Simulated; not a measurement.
Molecular dynamics of SiH3F3 (part 1 of 3)

SiH3F3, computed with RKS PBE0/def2-SVP.

It belongs to a series of runs on one base structure; here: dynamics from the highest image of the converged band. Figures and captions count atoms from 1; the log counts them from 0 in places.

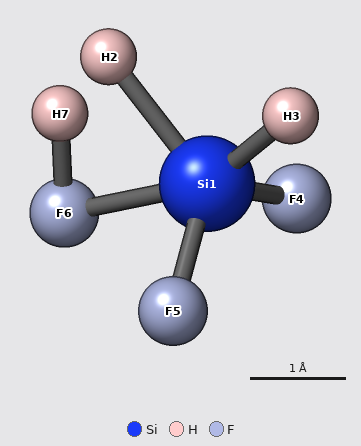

The structure as given in the input (ball-and-stick view, seen at a tilt; atoms are numbered from 1 in the order of the input).

### The input
```yaml
crystal:
  periodic: [false, false, false]
  atoms:
    - { symbol: Si, position_ang: [-0.232842, -0.043144, -0.025161] }
    - { symbol: H, position_ang: [0.187868, 0.079069, 1.609747] }
    - { symbol: H, position_ang: [1.213427, -0.157837, -0.325381] }
    - { symbol: F, position_ang: [-0.643866, 1.307059, -0.795646] }
    - { symbol: F, position_ang: [-0.80644, -1.427503, -0.610811] }
    - { symbol: F, position_ang: [-1.786212, 0.112138, 1.023758] }
    - { symbol: H, position_ang: [-0.820035, 0.130218, 1.677292] }
basis:
  gaussian: { orbitals: def2-SVP }
hamiltonian:
  xc: pbe0
md:
  timestep: 0.5
  n_steps: 200
  ensemble: nve
  temperature: 100.0
  initial_velocities: maxwell_boltzmann
  seed: 9763
```

Launched with:
```bash
dft run input.yaml --threads 1 --pin off --max-ram 2048MiB --backend cpu --events-out ev --progress --plain --runs-dir out
```

### Log
```
Engine: dft, x86_64-unknown-linux-gnu
Functional definition: PBE0
  parameter a = 0.25
  parameter kappa = 0.804
  parameter beta = 0.06672455060314922
  exchange = (1 - a)*pbe_x(kappa = kappa, mu = beta*pi^2/3) + a*exact_x
  correlation = pbe_c(beta = beta)
748 factors; integrals over basis functions are off by at most 6.2e-4 eV
mean field evaluation 1: about -16055.7712 eV, gradient 4.4e1 eV
mean field evaluation 2: about -16052.2154 eV, gradient 6.6e1 eV
mean field evaluation 4: about -16058.6594 eV, gradient 1.3e0 eV
mean field evaluation 8: about -16058.6649 eV, gradient 5.0e-3 eV
mean field -16058.66489913 eV, -590.1450500889 hartree, gradient 7.0e-5 eV, S^2 0.000000; 0 other end points of the search recorded, 0 dependent functions left out
the calculation of the forces begins
reference -16058.66491876 eV, -590.1450508102 hartree; 22, 22 occupied and 53, 53 virtual orbitals, 748 factors
md step     0: t =     0.00 fs  T =   100.0 K  F+E_penalty+E_count = -16058.66489913 eV  E_kin = 0.064630 eV  conserved = -16058.60026913 eV  (22 SCF iters)
these checks for a lower state are left out or cut short: starts, cluster_reference, orbital_swaps, neighbouring_geometries, increment
748 factors; integrals over basis functions are off by at most 6.2e-4 eV
mean field evaluation 16: about -16058.6645 eV, gradient 2.9e-2 eV
mean field -16058.66453068 eV, -590.1450365487 hartree, gradient 2.7e-5 eV, S^2 0.000000; 0 other end points of the search recorded, 0 dependent functions left out
the calculation of the forces begins
reference -16058.66455028 eV, -590.1450372691 hartree; 22, 22 occupied and 53, 53 virtual orbitals, 748 factors
md step     1: t =     0.50 fs  T =    99.4 K  F+E_penalty+E_count = -16058.66453068 eV  E_kin = 0.064263 eV  conserved = -16058.60026741 eV  (24 SCF iters)
[... from here on the SCF iterations and repeated set-up lines of each step are left out, up to the last step ...]
md step     2: t =     1.00 fs  T =    98.0 K  F+E_penalty+E_count = -16058.66359751 eV  E_kin = 0.063334 eV  conserved = -16058.60026352 eV  (24 SCF iters)
md step     3: t =     1.50 fs  T =    95.8 K  F+E_penalty+E_count = -16058.66215768 eV  E_kin = 0.061900 eV  conserved = -16058.60025810 eV  (23 SCF iters)
md step     4: t =     2.00 fs  T =    92.9 K  F+E_penalty+E_count = -16058.66029644 eV  E_kin = 0.060045 eV  conserved = -16058.60025131 eV  (24 SCF iters)
md step     5: t =     2.50 fs  T =    89.6 K  F+E_penalty+E_count = -16058.65812031 eV  E_kin = 0.057877 eV  conserved = -16058.60024371 eV  (24 SCF iters)
md step     6: t =     3.00 fs  T =    85.9 K  F+E_penalty+E_count = -16058.65574905 eV  E_kin = 0.055513 eV  conserved = -16058.60023578 eV  (22 SCF iters)
md step     7: t =     3.50 fs  T =    82.1 K  F+E_penalty+E_count = -16058.65330817 eV  E_kin = 0.053080 eV  conserved = -16058.60022793 eV  (22 SCF iters)
md step     8: t =     4.00 fs  T =    78.4 K  F+E_penalty+E_count = -16058.65092231 eV  E_kin = 0.050702 eV  conserved = -16058.60022048 eV  (22 SCF iters)
md step     9: t =     4.50 fs  T =    75.0 K  F+E_penalty+E_count = -16058.64871010 eV  E_kin = 0.048496 eV  conserved = -16058.60021362 eV  (22 SCF iters)
md step    10: t =     5.00 fs  T =    72.1 K  F+E_penalty+E_count = -16058.64678120 eV  E_kin = 0.046574 eV  conserved = -16058.60020741 eV  (21 SCF iters)
md step    11: t =     5.50 fs  T =    69.7 K  F+E_penalty+E_count = -16058.64523540 eV  E_kin = 0.045034 eV  conserved = -16058.60020174 eV  (22 SCF iters)
md step    12: t =     6.00 fs  T =    68.0 K  F+E_penalty+E_count = -16058.64416413 eV  E_kin = 0.043968 eV  conserved = -16058.60019642 eV  (22 SCF iters)
md step    13: t =     6.50 fs  T =    67.2 K  F+E_penalty+E_count = -16058.64365360 eV  E_kin = 0.043463 eV  conserved = -16058.60019087 eV  (21 SCF iters)
md step    14: t =     7.00 fs  T =    67.5 K  F+E_penalty+E_count = -16058.64379050 eV  E_kin = 0.043606 eV  conserved = -16058.60018499 eV  (22 SCF iters)
md step    15: t =     7.50 fs  T =    68.8 K  F+E_penalty+E_count = -16058.64466735 eV  E_kin = 0.044489 eV  conserved = -16058.60017865 eV  (25 SCF iters)
md step    16: t =     8.00 fs  T =    71.5 K  F+E_penalty+E_count = -16058.64638799 eV  E_kin = 0.046217 eV  conserved = -16058.60017092 eV  (25 SCF iters)
md step    17: t =     8.50 fs  T =    75.7 K  F+E_penalty+E_count = -16058.64907542 eV  E_kin = 0.048913 eV  conserved = -16058.60016216 eV  (25 SCF iters)
md step    18: t =     9.00 fs  T =    81.6 K  F+E_penalty+E_count = -16058.65287463 eV  E_kin = 0.052723 eV  conserved = -16058.60015185 eV  (25 SCF iters)
md step    19: t =     9.50 fs  T =    89.5 K  F+E_penalty+E_count = -16058.65795748 eV  E_kin = 0.057818 eV  conserved = -16058.60013993 eV  (25 SCF iters)
md step    20: t =    10.00 fs  T =    99.6 K  F+E_penalty+E_count = -16058.66452428 eV  E_kin = 0.064398 eV  conserved = -16058.60012645 eV  (25 SCF iters)
md step    21: t =    10.50 fs  T =   112.5 K  F+E_penalty+E_count = -16058.67280360 eV  E_kin = 0.072692 eV  conserved = -16058.60011164 eV  (24 SCF iters)
md step    22: t =    11.00 fs  T =   128.4 K  F+E_penalty+E_count = -16058.68305026 eV  E_kin = 0.082954 eV  conserved = -16058.60009583 eV  (25 SCF iters)
md step    23: t =    11.50 fs  T =   147.7 K  F+E_penalty+E_count = -16058.69554117 eV  E_kin = 0.095462 eV  conserved = -16058.60007941 eV  (25 SCF iters)
md step    24: t =    12.00 fs  T =   171.0 K  F+E_penalty+E_count = -16058.71057050 eV  E_kin = 0.110507 eV  conserved = -16058.60006322 eV  (25 SCF iters)
md step    25: t =    12.50 fs  T =   198.7 K  F+E_penalty+E_count = -16058.72844259 eV  E_kin = 0.128395 eV  conserved = -16058.60004792 eV  (28 SCF iters)
md step    26: t =    13.00 fs  T =   231.2 K  F+E_penalty+E_count = -16058.74946483 eV  E_kin = 0.149432 eV  conserved = -16058.60003311 eV  (28 SCF iters)
md step    27: t =    13.50 fs  T =   269.1 K  F+E_penalty+E_count = -16058.77394448 eV  E_kin = 0.173925 eV  conserved = -16058.60001964 eV  (27 SCF iters)
md step    28: t =    14.00 fs  T =   312.8 K  F+E_penalty+E_count = -16058.80218217 eV  E_kin = 0.202174 eV  conserved = -16058.60000780 eV  (27 SCF iters)
md step    29: t =    14.50 fs  T =   362.8 K  F+E_penalty+E_count = -16058.83446794 eV  E_kin = 0.234470 eV  conserved = -16058.59999783 eV  (27 SCF iters)
md step    30: t =    15.00 fs  T =   419.4 K  F+E_penalty+E_count = -16058.87107416 eV  E_kin = 0.271083 eV  conserved = -16058.59999074 eV  (27 SCF iters)
md step    31: t =    15.50 fs  T =   483.1 K  F+E_penalty+E_count = -16058.91223953 eV  E_kin = 0.312252 eV  conserved = -16058.59998746 eV  (27 SCF iters)
md step    32: t =    16.00 fs  T =   554.2 K  F+E_penalty+E_count = -16058.95814387 eV  E_kin = 0.358153 eV  conserved = -16058.59999049 eV  (27 SCF iters)
md step    33: t =    16.50 fs  T =   632.6 K  F+E_penalty+E_count = -16059.00886839 eV  E_kin = 0.408866 eV  conserved = -16058.60000206 eV  (27 SCF iters)
md step    34: t =    17.00 fs  T =   718.4 K  F+E_penalty+E_count = -16059.06435531 eV  E_kin = 0.464331 eV  conserved = -16058.60002400 eV  (27 SCF iters)
md step    35: t =    17.50 fs  T =   811.3 K  F+E_penalty+E_count = -16059.12437938 eV  E_kin = 0.524324 eV  conserved = -16058.60005572 eV  (27 SCF iters)
md step    36: t =    18.00 fs  T =   910.5 K  F+E_penalty+E_count = -16059.18855399 eV  E_kin = 0.588459 eV  conserved = -16058.60009464 eV  (27 SCF iters)
md step    37: t =    18.50 fs  T =  1015.4 K  F+E_penalty+E_count = -16059.25637425 eV  E_kin = 0.656238 eV  conserved = -16058.60013610 eV  (27 SCF iters)
md step    38: t =    19.00 fs  T =  1125.0 K  F+E_penalty+E_count = -16059.32728743 eV  E_kin = 0.727111 eV  conserved = -16058.60017606 eV  (25 SCF iters)
md step    39: t =    19.50 fs  T =  1238.7 K  F+E_penalty+E_count = -16059.40075734 eV  E_kin = 0.800545 eV  conserved = -16058.60021283 eV  (27 SCF iters)
md step    40: t =    20.00 fs  T =  1355.5 K  F+E_penalty+E_count = -16059.47629426 eV  E_kin = 0.876047 eV  conserved = -16058.60024715 eV  (27 SCF iters)
md step    41: t =    20.50 fs  T =  1474.8 K  F+E_penalty+E_count = -16059.55344179 eV  E_kin = 0.953160 eV  conserved = -16058.60028222 eV  (27 SCF iters)
md step    42: t =    21.00 fs  T =  1595.9 K  F+E_penalty+E_count = -16059.63173121 eV  E_kin = 1.031410 eV  conserved = -16058.60032089 eV  (27 SCF iters)
md step    43: t =    21.50 fs  T =  1717.9 K  F+E_penalty+E_count = -16059.71063748 eV  E_kin = 1.110273 eV  conserved = -16058.60036406 eV  (28 SCF iters)
md step    44: t =    22.00 fs  T =  1839.9 K  F+E_penalty+E_count = -16059.78956434 eV  E_kin = 1.189154 eV  conserved = -16058.60041008 eV  (27 SCF iters)
md step    45: t =    22.50 fs  T =  1961.0 K  F+E_penalty+E_count = -16059.86786956 eV  E_kin = 1.267414 eV  conserved = -16058.60045588 eV  (27 SCF iters)
md step    46: t =    23.00 fs  T =  2080.2 K  F+E_penalty+E_count = -16059.94491111 eV  E_kin = 1.344411 eV  conserved = -16058.60049974 eV  (27 SCF iters)
md step    47: t =    23.50 fs  T =  2196.4 K  F+E_penalty+E_count = -16060.02007483 eV  E_kin = 1.419531 eV  conserved = -16058.60054338 eV  (26 SCF iters)
md step    48: t =    24.00 fs  T =  2308.8 K  F+E_penalty+E_count = -16060.09275062 eV  E_kin = 1.492159 eV  conserved = -16058.60059130 eV  (27 SCF iters)
md step    49: t =    24.50 fs  T =  2416.2 K  F+E_penalty+E_count = -16060.16226177 eV  E_kin = 1.561612 eV  conserved = -16058.60064987 eV  (27 SCF iters)
md step    50: t =    25.00 fs  T =  2517.5 K  F+E_penalty+E_count = -16060.22778343 eV  E_kin = 1.627063 eV  conserved = -16058.60072071 eV  (27 SCF iters)
md step    51: t =    25.50 fs  T =  2611.0 K  F+E_penalty+E_count = -16060.28831841 eV  E_kin = 1.687518 eV  conserved = -16058.60080081 eV  (28 SCF iters)
md step    52: t =    26.00 fs  T =  2695.1 K  F+E_penalty+E_count = -16060.34275245 eV  E_kin = 1.741869 eV  conserved = -16058.60088310 eV  (27 SCF iters)
md step    53: t =    26.50 fs  T =  2768.1 K  F+E_penalty+E_count = -16060.38996938 eV  E_kin = 1.789009 eV  conserved = -16058.60096024 eV  (26 SCF iters)
md step    54: t =    27.00 fs  T =  2828.3 K  F+E_penalty+E_count = -16060.42896747 eV  E_kin = 1.827941 eV  conserved = -16058.60102608 eV  (26 SCF iters)
md step    55: t =    27.50 fs  T =  2874.6 K  F+E_penalty+E_count = -16060.45894096 eV  E_kin = 1.857862 eV  conserved = -16058.60107871 eV  (22 SCF iters)
md step    56: t =    28.00 fs  T =  2906.1 K  F+E_penalty+E_count = -16060.47930924 eV  E_kin = 1.878191 eV  conserved = -16058.60111818 eV  (26 SCF iters)
md step    57: t =    28.50 fs  T =  2922.1 K  F+E_penalty+E_count = -16060.48971671 eV  E_kin = 1.888573 eV  conserved = -16058.60114322 eV  (22 SCF iters)
md step    58: t =    29.00 fs  T =  2922.6 K  F+E_penalty+E_count = -16060.49005109 eV  E_kin = 1.888903 eV  conserved = -16058.60114833 eV  (26 SCF iters)
md step    59: t =    29.50 fs  T =  2907.9 K  F+E_penalty+E_count = -16060.48052190 eV  E_kin = 1.879397 eV  conserved = -16058.60112516 eV  (27 SCF iters)
md step    60: t =    30.00 fs  T =  2879.0 K  F+E_penalty+E_count = -16060.46178314 eV  E_kin = 1.860718 eV  conserved = -16058.60106536 eV  (25 SCF iters)
md step    61: t =    30.50 fs  T =  2837.8 K  F+E_penalty+E_count = -16060.43506098 eV  E_kin = 1.834100 eV  conserved = -16058.60096120 eV  (26 SCF iters)
md step    62: t =    31.00 fs  T =  2787.3 K  F+E_penalty+E_count = -16060.40224380 eV  E_kin = 1.801429 eV  conserved = -16058.60081520 eV  (26 SCF iters)
md step    63: t =    31.50 fs  T =  2731.2 K  F+E_penalty+E_count = -16060.36582782 eV  E_kin = 1.765184 eV  conserved = -16058.60064388 eV  (27 SCF iters)
md step    64: t =    32.00 fs  T =  2674.0 K  F+E_penalty+E_count = -16060.32868547 eV  E_kin = 1.728219 eV  conserved = -16058.60046616 eV  (26 SCF iters)
md step    65: t =    32.50 fs  T =  2620.3 K  F+E_penalty+E_count = -16060.29379233 eV  E_kin = 1.693500 eV  conserved = -16058.60029201 eV  (27 SCF iters)
md step    66: t =    33.00 fs  T =  2574.5 K  F+E_penalty+E_count = -16060.26402469 eV  E_kin = 1.663890 eV  conserved = -16058.60013424 eV  (27 SCF iters)
md step    67: t =    33.50 fs  T =  2540.5 K  F+E_penalty+E_count = -16060.24194478 eV  E_kin = 1.641934 eV  conserved = -16058.60001080 eV  (27 SCF iters)
md step    68: t =    34.00 fs  T =  2521.5 K  F+E_penalty+E_count = -16060.22956938 eV  E_kin = 1.629639 eV  conserved = -16058.59992992 eV  (27 SCF iters)
md step    69: t =    34.50 fs  T =  2519.5 K  F+E_penalty+E_count = -16060.22823098 eV  E_kin = 1.628333 eV  conserved = -16058.59989752 eV  (27 SCF iters)
md step    70: t =    35.00 fs  T =  2535.3 K  F+E_penalty+E_count = -16060.23847009 eV  E_kin = 1.638549 eV  conserved = -16058.59992121 eV  (26 SCF iters)
md step    71: t =    35.50 fs  T =  2568.4 K  F+E_penalty+E_count = -16060.25993021 eV  E_kin = 1.659928 eV  conserved = -16058.60000226 eV  (27 SCF iters)
md step    72: t =    36.00 fs  T =  2616.8 K  F+E_penalty+E_count = -16060.29134771 eV  E_kin = 1.691217 eV  conserved = -16058.60013097 eV  (28 SCF iters)
md step    73: t =    36.50 fs  T =  2677.4 K  F+E_penalty+E_count = -16060.33067946 eV  E_kin = 1.730387 eV  conserved = -16058.60029232 eV  (28 SCF iters)
md step    74: t =    37.00 fs  T =  2746.2 K  F+E_penalty+E_count = -16060.37533149 eV  E_kin = 1.774864 eV  conserved = -16058.60046701 eV  (22 SCF iters)
md step    75: t =    37.50 fs  T =  2818.9 K  F+E_penalty+E_count = -16060.42246280 eV  E_kin = 1.821829 eV  conserved = -16058.60063362 eV  (28 SCF iters)
md step    76: t =    38.00 fs  T =  2891.1 K  F+E_penalty+E_count = -16060.46931644 eV  E_kin = 1.868542 eV  conserved = -16058.60077448 eV  (28 SCF iters)
md step    77: t =    38.50 fs  T =  2959.3 K  F+E_penalty+E_count = -16060.51349444 eV  E_kin = 1.912614 eV  conserved = -16058.60088013 eV  (28 SCF iters)
md step    78: t =    39.00 fs  T =  3020.5 K  F+E_penalty+E_count = -16060.55311106 eV  E_kin = 1.952161 eV  conserved = -16058.60094960 eV  (28 SCF iters)
md step    79: t =    39.50 fs  T =  3072.6 K  F+E_penalty+E_count = -16060.58681763 eV  E_kin = 1.985830 eV  conserved = -16058.60098749 eV  (28 SCF iters)
md step    80: t =    40.00 fs  T =  3114.3 K  F+E_penalty+E_count = -16060.61374403 eV  E_kin = 2.012745 eV  conserved = -16058.60099883 eV  (28 SCF iters)
md step    81: t =    40.50 fs  T =  3144.7 K  F+E_penalty+E_count = -16060.63342846 eV  E_kin = 2.032442 eV  conserved = -16058.60098688 eV  (27 SCF iters)
md step    82: t =    41.00 fs  T =  3163.9 K  F+E_penalty+E_count = -16060.64577820 eV  E_kin = 2.044825 eV  conserved = -16058.60095295 eV  (27 SCF iters)
md step    83: t =    41.50 fs  T =  3172.1 K  F+E_penalty+E_count = -16060.65105779 eV  E_kin = 2.050159 eV  conserved = -16058.60089896 eV  (26 SCF iters)
md step    84: t =    42.00 fs  T =  3170.4 K  F+E_penalty+E_count = -16060.64986567 eV  E_kin = 2.049036 eV  conserved = -16058.60082933 eV  (27 SCF iters)
md step    85: t =    42.50 fs  T =  3160.0 K  F+E_penalty+E_count = -16060.64307126 eV  E_kin = 2.042319 eV  conserved = -16058.60075203 eV  (27 SCF iters)
md step    86: t =    43.00 fs  T =  3142.6 K  F+E_penalty+E_count = -16060.63170600 eV  E_kin = 2.031035 eV  conserved = -16058.60067080 eV  (27 SCF iters)
md step    87: t =    43.50 fs  T =  3119.7 K  F+E_penalty+E_count = -16060.61685426 eV  E_kin = 2.016259 eV  conserved = -16058.60059485 eV  (27 SCF iters)
md step    88: t =    44.00 fs  T =  3093.0 K  F+E_penalty+E_count = -16060.59953411 eV  E_kin = 1.999005 eV  conserved = -16058.60052927 eV  (27 SCF iters)
md step    89: t =    44.50 fs  T =  3063.8 K  F+E_penalty+E_count = -16060.58062978 eV  E_kin = 1.980155 eV  conserved = -16058.60047447 eV  (28 SCF iters)
md step    90: t =    45.00 fs  T =  3033.4 K  F+E_penalty+E_count = -16060.56088929 eV  E_kin = 1.960463 eV  conserved = -16058.60042628 eV  (28 SCF iters)
md step    91: t =    45.50 fs  T =  3002.6 K  F+E_penalty+E_count = -16060.54097818 eV  E_kin = 1.940598 eV  conserved = -16058.60038031 eV  (24 SCF iters)
```

The PBE0/def2-SVP dynamics run behind this (7 atoms in its input) took 3.5 min of wall time on one thread of AMD EPYC 9R45 (Zen 5), with a peak memory of 0.17 GiB. The host was shared with other jobs. The program was a development build.
